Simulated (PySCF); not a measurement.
# C₅H₅NO: a tour of settings

Aim: see how C₅H₅NO (`C#CC(=C)C(N)=O`) answers to the choice of functional, basis, grid and SCF options.

Computed with PySCF 2.14.0, with density-fitted response routines of our own, on a single molecule, in the gas phase or a continuum. Atoms count from 0, in the outputs and in this text.

### 1 The molecule as given

12 atoms, charge 0, multiplicity 1; geometry from: GFN2-xTB.

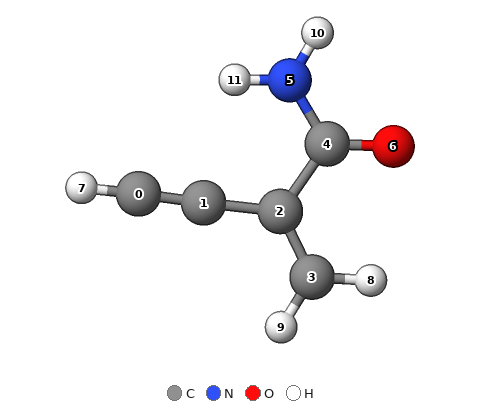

As it starts; carbon grey, nitrogen blue, oxygen red, hydrogen white, atoms numbered.

### 2 Shielding tensors: PBE0/pcSseg-1

What the job is given:

```
{"job": {"kind": "nmr", "xc": "PBE0", "basis": "pcSseg-1"}, "charge": 0, "multiplicity": 1}
C     -0.365315     2.246108     0.775121
C     -0.452346     1.084933     0.478241
C     -0.522257    -0.281270     0.115657
C     -1.614855    -1.019880     0.318914
C      0.683710    -0.912743    -0.520753
N      1.735560    -0.077959    -0.681297
O      0.708329    -2.075432    -0.860620
H     -0.319295     3.258653     1.046384
H     -1.613509    -2.055593     0.023629
H     -2.506424    -0.618710     0.769342
H      2.578420    -0.431839    -1.100662
H      1.689181     0.883046    -0.389981
```

Level: GIAO PBE0/pcSseg-1 NMR shielding, non-relativistic, gas phase.

Run with:

```sh
$ OMP_NUM_THREADS=1 python probes_run.py task.json out
```

This one command runs all jobs of the session in turn.

Output:

```text
coarse grid: 10680 points
cycle   1  E = -322.8335852324  dE =  1.260e+00  |g| = 8.588e-01  |ddm| = 3.470e+00
cycle   2  E = -322.3392167261  dE =  4.944e-01  |g| = 1.792e+00  |ddm| = 3.174e+00
cycle   3  E = -322.9717816967  dE = -6.326e-01  |g| = 2.241e-01  |ddm| = 2.501e+00
cycle   4  E = -322.9817363291  dE = -9.955e-03  |g| = 8.670e-02  |ddm| = 2.560e-01
cycle   5  E = -322.9829561148  dE = -1.220e-03  |g| = 4.080e-02  |ddm| = 7.611e-02
cycle   6  E = -322.9833102727  dE = -3.542e-04  |g| = 1.272e-02  |ddm| = 3.362e-02
cycle   7  E = -322.9833483045  dE = -3.803e-05  |g| = 3.274e-03  |ddm| = 1.137e-02
cycle   8  E = -322.9833507348  dE = -2.430e-06  |g| = 5.934e-04  |ddm| = 2.785e-03
final grid: 105104 points
cycle   9  E = -323.0344330837  dE = -1.398e-05  |g| = 1.161e-02  |ddm| = 5.833e-02
cycle  10  E = -323.0343595492  dE =  7.353e-05  |g| = 2.290e-02  |ddm| = 3.119e-02
cycle  11  E = -323.0344588812  dE = -9.933e-05  |g| = 1.987e-03  |ddm| = 2.189e-02
cycle  12  E = -323.0344596768  dE = -7.956e-07  |g| = 5.071e-04  |ddm| = 1.770e-03
cycle  13  E = -323.0344597332  dE = -5.646e-08  |g| = 1.856e-04  |ddm| = 5.314e-04
cycle  14  E = -323.0344597408  dE = -7.586e-09  |g| = 6.536e-05  |ddm| = 1.935e-04
cycle  15  E = -323.0344597419  dE = -1.103e-09  |g| = 1.805e-05  |ddm| = 6.523e-05
cycle  16  E = -323.0344597420  dE = -7.549e-11  |g| = 5.582e-06  |ddm| = 1.818e-05
converged SCF energy = -323.0344597420

GIAO shielding tensors (ppm)
atom      isotropic    diamagn.    paramagn.     s11        s22        s33       span
  0 C       95.573     258.957    -163.383     34.583     49.275    202.862    168.279
  1 C      100.747     251.178    -150.431     -2.787      6.349    298.677    301.464
  2 C       58.463     261.160    -202.697    -48.274     80.268    143.395    191.668
  3 C       39.723     249.195    -209.472    -90.165     39.295    170.038    260.203
  4 C       24.129     242.480    -218.351    -71.428     45.564     98.252    169.680
  5 N      152.729     324.070    -171.341     63.956    166.359    227.872    163.916
  6 O      -43.496     400.319    -443.815   -314.287   -182.080    365.880    680.166
  7 H       28.760      33.726      -4.965     24.784     25.260     36.237     11.452
  8 H       24.384      29.654      -5.270     21.026     23.494     28.631      7.606
  9 H       25.151      29.180      -4.029     21.012     24.857     29.582      8.570
 10 H       26.995      29.834      -2.839     23.110     23.296     34.580     11.470
 11 H       25.333      32.579      -7.246     18.191     27.481     30.326     12.136
```

Wall time 22 s (1 thread of Arm Neoverse N1, shared host); peak memory 0.69 GiB.

Shifts follow as δ = σ(reference) − σ, with reference shieldings (ppm) from runs at the same level and on the same kind of geometry: 1H TMS 31.72, 13C TMS 186.9, 15N NH3 267.7, 17O H2O 336.1. The references are single molecules in the gas phase, so shifts against H2O, NH3, PH3, H3PO4 or CFCl3 are not on the usual liquid scales and can be off by tens of ppm.

| atoms | environment | σ (ppm) | δ (ppm) | δ scaled to CDCl3 |
| --- | --- | --- | --- | --- |
| C4 | amide carbonyl carbon | 24.1 | 162.8 | 157.0 |
| C3 | β carbon of a C=C–C=O unit | 39.7 | 147.2 | 141.8 |
| C2 | α carbon of a C=C–C=O unit | 58.5 | 128.5 | 123.5 |
| C0 | terminal alkyne carbon | 95.6 | 91.4 | 87.2 |
| C1 | alkyne carbon | 100.7 | 86.2 | 82.2 |
| H8 | hydrogen on a β carbon of a C=C–C=O unit | 24.38 | 7.33 | 7.02 |
| H9 | hydrogen on a β carbon of a C=C–C=O unit | 25.15 | 6.57 | 6.30 |
| H11 | hydrogen on an amide-type nitrogen | 25.33 | 6.38 | – |
| H10 | hydrogen on an amide-type nitrogen | 27.00 | 4.72 | – |
| H7 | hydrogen on a terminal alkyne carbon | 28.76 | 2.96 | 2.89 |
| N5 | amide-type nitrogen | 152.7 | 115.0 | – |
| O6 | amide-type carbonyl oxygen | -43.5 | 379.6 | – |

The scaled column applies a straight-line fit of computed shieldings to shifts measured in CDCl3 (root-mean-square error 0.16 ppm for H, 1.9 ppm for C).

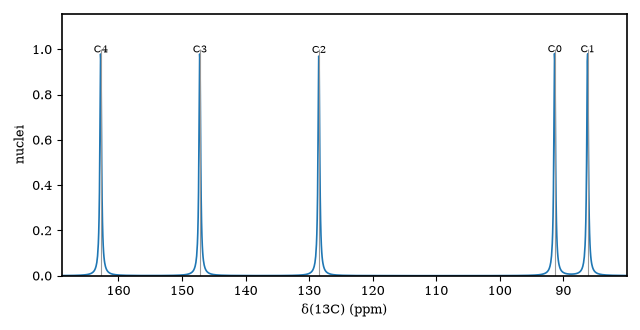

13C lines at the computed shifts, without couplings. Lines are broadened to a width of 0.31 ppm (Lorentzian).

The run also stored atomic charges by several schemes (e):

| atoms | Mulliken | IAO | Hirshfeld | ESP fit |
| --- | --- | --- | --- | --- |
| C0 | -0.31 | -0.24 | -0.10 | -0.44 |
| C1 | 0.43 | -0.03 | -0.04 | 0.04 |
| C2 | -0.58 | -0.07 | -0.01 | -0.05 |
| C3 | 0.03 | -0.23 | -0.05 | -0.32 |
| C4 | 0.54 | 0.44 | 0.17 | 0.72 |
| N5 | -0.42 | -0.50 | -0.17 | -0.91 |
| O6 | -0.43 | -0.50 | -0.29 | -0.55 |

IAO charges:

| atom | value (e) |
| --- | --- |
| C0 | -0.24 |
| C1 | -0.03 |
| C2 | -0.07 |
| C3 | -0.23 |
| C4 | 0.44 |
| N5 | -0.50 |
| O6 | -0.50 |
| H7 | 0.21 |
| H8 | 0.18 |
| H9 | 0.17 |
| H10 | 0.29 |
| H11 | 0.29 |

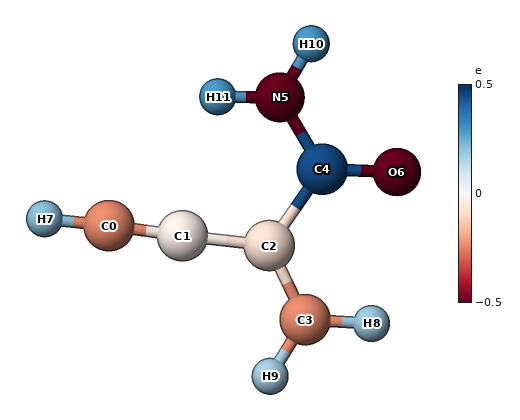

IAO charges, as colours on the atoms.

Mayer bond orders: C0–C1 2.36, C1–C2 0.89, C2–C3 1.95, C2–C4 0.94, C4–N5 1.23, C4–O6 1.93.

### 3 Ultraviolet spectrum: PBE0/def2-SVPD

The job, as its differences from that of step 2:

```diff
@@ -1,2 +1,2 @@
-{"job": {"kind": "nmr", "xc": "PBE0", "basis": "pcSseg-1"}, "charge": 0, "multiplicity": 1}
+{"job": {"kind": "uv", "xc": "PBE0", "basis": "def2-SVPD", "nstates": 6, "ntriplets": 2}, "charge": 0, "multiplicity": 1}
 C     -0.365315     2.246108     0.775121
```

Level: TDDFT PBE0/def2-SVPD, vertical, gas phase, core orbitals frozen in the response.

Output:

```text
coarse grid: 10680 points
cycle   1  E = -322.6564453555  dE =  1.196e+00  |g| = 8.233e-01  |ddm| = 1.263e+01
cycle   2  E = -322.1535583595  dE =  5.029e-01  |g| = 1.771e+00  |ddm| = 4.622e+00
cycle   3  E = -322.7913095429  dE = -6.378e-01  |g| = 2.027e-01  |ddm| = 3.254e+00
cycle   4  E = -322.7996070320  dE = -8.297e-03  |g| = 8.472e-02  |ddm| = 4.374e-01
cycle   5  E = -322.8008709396  dE = -1.264e-03  |g| = 3.741e-02  |ddm| = 1.553e-01
cycle   6  E = -322.8011797263  dE = -3.088e-04  |g| = 1.166e-02  |ddm| = 8.451e-02
cycle   7  E = -322.8012125301  dE = -3.280e-05  |g| = 2.960e-03  |ddm| = 2.233e-02
cycle   8  E = -322.8012146137  dE = -2.084e-06  |g| = 5.273e-04  |ddm| = 5.529e-03
final grid: 105104 points
cycle   9  E = -322.8513774722  dE = -1.504e-05  |g| = 1.078e-02  |ddm| = 1.435e-01
cycle  10  E = -322.8513106522  dE =  6.682e-05  |g| = 2.132e-02  |ddm| = 4.819e-02
cycle  11  E = -322.8514009762  dE = -9.032e-05  |g| = 1.871e-03  |ddm| = 2.937e-02
cycle  12  E = -322.8514017274  dE = -7.513e-07  |g| = 4.527e-04  |ddm| = 4.441e-03
cycle  13  E = -322.8514017735  dE = -4.602e-08  |g| = 1.668e-04  |ddm| = 9.682e-04
cycle  14  E = -322.8514017798  dE = -6.279e-09  |g| = 5.941e-05  |ddm| = 4.374e-04
cycle  15  E = -322.8514017807  dE = -9.121e-10  |g| = 1.740e-05  |ddm| = 1.257e-04
converged SCF energy = -322.8514017807

Static polarisability (au): isotropic 70.700, principal 42.397 73.242 96.461

Singlet excitations
state   eV       nm        f      main configurations
  1   4.3201    287.0   0.00000   H-1->L 0.97
  2   5.1728    239.7   0.04115   H->L 0.75, H-2->L 0.21
  3   5.5837    222.0   0.00699   H-3->L 0.86
  4   5.5851    222.0   0.17849   H-2->L 0.73, H->L 0.17
  5   6.2329    198.9   0.00006   H->L+1 0.76, H->L+3 0.16
  6   6.6052    187.7   0.00012   H-1->L+2 0.86

Triplet excitations (Tamm-Dancoff, eV): 3.1772 4.0470
```

Run time: 32 s. Hardware: 1 thread of Arm Neoverse N1, shared host; peak memory 0.75 GiB.

The orbitals next to the gap, with their largest atomic shares:

| orbital | eV | atoms |
| --- | --- | --- |
| HOMO−3 | -8.95 | C1 37 %, C0 35 %, O6 11 % |
| HOMO−2 | -8.12 | N5 47 %, O6 26 %, C4 10 % |
| HOMO−1 | -7.59 | O6 61 %, C4 9 %, C0 8 % |
| HOMO | -7.54 | C0 24 %, C3 22 %, C1 18 % |
| LUMO | -1.75 | C3 33 %, C2 20 %, C0 10 % |
| LUMO+1 | 0.41 | C0 29 %, C1 25 %, H7 9 % |
| LUMO+2 | 0.74 | C4 23 %, C0 19 %, O6 17 % |

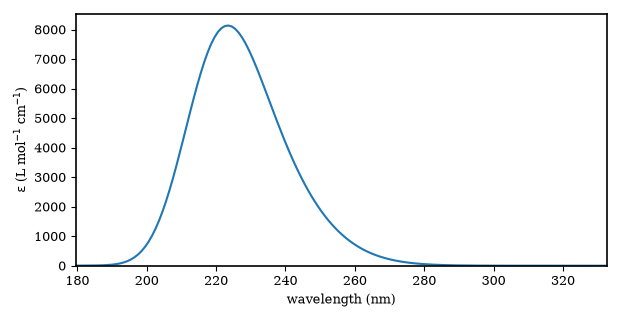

Absorption spectrum: each of the 6 states is a Gaussian band of 0.4 eV half-width at 1/e. Beyond the last state computed it falls off for lack of states.

Further results of this job:

| property | computed |
| --- | --- |
| dipole moment (D) | 3.39 |
| polarisability (Å³) | 10.48 |
| HOMO–LUMO gap (eV) | 5.79 |
| −ε(HOMO) (eV) | 7.54 |

### 4 Shielding tensors: PBE0/pcSseg-1

The job, as its differences from that of step 3:

```diff
@@ -1,4 +1,4 @@
-{"job": {"kind": "uv", "xc": "PBE0", "basis": "def2-SVPD", "nstates": 6, "ntriplets": 2}, "charge": 0, "multiplicity": 1}
+{"job": {"kind": "nmr", "xc": "PBE0", "basis": "pcSseg-1", "pop": false, "grid": 0, "scf": {"max_cycle": 63}}, "charge": 0, "multiplicity": 1}
 C     -0.365315     2.246108     0.775121
-C     -0.452346     1.084933     0.478241
+C     -0.374018     2.129990     0.745433
 C     -0.522257    -0.281270     0.115657
```

With the program's defaults for keys left out, this is: GIAO PBE0/pcSseg-1 NMR shielding, non-relativistic, gas phase.

Output:

```text
final grid: 10680 points
cycle   1  E = -233.9911075375  dE =  2.571e+01  |g| = 1.741e+00  |ddm| = 2.526e+03
cycle   2  E = -233.6346428936  dE =  3.565e-01  |g| = 2.018e+00  |ddm| = 1.168e+03
cycle   3  E = -234.2934829589  dE = -6.588e-01  |g| = 1.004e+00  |ddm| = 6.736e+02
cycle   4  E = -234.4784417862  dE = -1.850e-01  |g| = 1.369e-01  |ddm| = 9.676e+01
cycle   5  E = -234.4798977654  dE = -1.456e-03  |g| = 1.136e-01  |ddm| = 1.023e+02
cycle   6  E = -234.4826252793  dE = -2.728e-03  |g| = 2.258e-02  |ddm| = 3.799e+01
cycle   7  E = -234.4827273189  dE = -1.020e-04  |g| = 1.119e-02  |ddm| = 9.231e+00
cycle   8  E = -234.4827584922  dE = -3.117e-05  |g| = 1.554e-03  |ddm| = 2.676e+00
cycle   9  E = -234.4827589660  dE = -4.738e-07  |g| = 8.118e-04  |ddm| = 1.080e+00
cycle  10  E = -234.4827591436  dE = -1.775e-07  |g| = 1.446e-04  |ddm| = 3.945e-01
cycle  11  E = -234.4827591487  dE = -5.165e-09  |g| = 4.447e-05  |ddm| = 6.589e-02
cycle  12  E = -234.4827591491  dE = -3.823e-10  |g| = 9.533e-06  |ddm| = 1.883e-03
converged SCF energy = -234.4827591491

GIAO shielding tensors (ppm)
atom      isotropic    diamagn.    paramagn.     s11        s22        s33       span
  0 C      271.268     477.924    -206.656    197.634    198.399    417.772    220.139
  1 C      282.753     321.385     -38.632    213.858    215.379    419.024    205.166
  2 C        4.456     268.163    -263.707   -120.160     -3.138    136.666    256.826
  3 C       43.095     254.838    -211.743    -87.959     59.657    157.587    245.546
  4 C       17.906     246.578    -228.672    -67.607     25.351     95.973    163.580
  5 N      145.709     325.234    -179.525     80.718    122.648    233.760    153.042
  6 O      -31.269     401.614    -432.883   -319.014   -169.267    394.473    713.488
  7 H       31.308     -10.800      42.108     22.795     23.314     47.813     25.018
  8 H       24.348      32.250      -7.902     20.545     24.306     28.193      7.648
  9 H       25.590      33.549      -7.959     22.761     24.959     29.050      6.289
 10 H       27.145      31.255      -4.110     23.246     23.652     34.538     11.292
 11 H       27.562      36.478      -8.916     22.750     27.726     32.210      9.460
```

Run time: 9.4 s. Hardware: 1 thread of Arm Neoverse N1, shared host; peak memory 0.76 GiB.

It converged, yet the result is unsound: one atom of the first bond was moved so that the bond is 0.1 times as long; grid level 0 is too coarse. Its HOMO lies at -5.59 eV, against -7.50 eV in step 2 (PBE0/pcSseg-1).

(Part 1 of 2 ends here.)
